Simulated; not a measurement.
Input

```
crystal:
  periodic: [false, false, false]
  atoms:
    - {symbol: C, position_ang: [-2.102111, 0.706234, -1.393300]}
    - {symbol: O, position_ang: [-1.977156, -0.341841, -0.532511]}
    - {symbol: O, position_ang: [-2.453929, 1.813295, -1.106443]}
    - {symbol: S, position_ang: [-1.430429, -1.626726, -1.618520]}
    - {symbol: S, position_ang: [-1.614672, -0.007818, -2.995839]}
basis:
  gaussian:
    orbitals: def2-TZVPD
hamiltonian:
  xc: {name: PBE0}
output: {forces: true, orbitals: {seedname: orbitals}}
```

Launched as:

```sh
dft run input.yaml --threads 1 --pin off --max-ram 2610MiB --events-out events.jsonl --progress --plain --runs-dir runs
```

Geometry: PBE-D3(BJ)/def2-SVP.

Theory: isolated molecule in a Gaussian basis; Kohn-Sham density functional theory, functional PBE0.

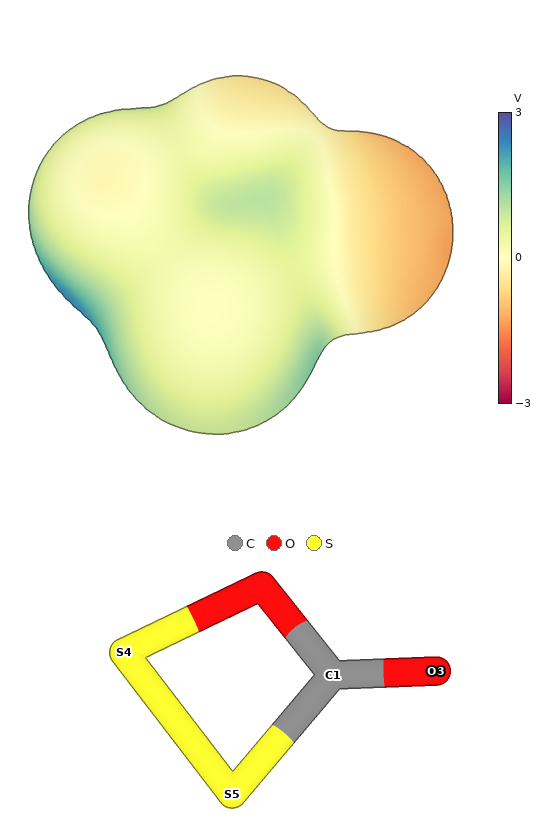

CO2S2 (SMILES O=c1oss1). The molecular electrostatic potential painted on the density surface at 0.002 e/bohr³, seen at a tilt; red is negative and blue positive. The bare structure is drawn below in the same view.

### Which sites attract a positive test charge, and which a negative one?

A positive charge is drawn to the negative regions and a negative charge to the positive ones. The most negative region (about −1.2 V) lies over O3, the most positive (about +2.2 V) over S4. O3 is a likely acceptor of a hydrogen bond.

### What dipole moment does the calculation give?

Its dipole moment is 2.86 D.

Cost: the run behind this (5 atoms in its input) needed 22 s (wall time) on one thread of Arm Neoverse N1. The host was shared, so the time is rough. The program was a development build.
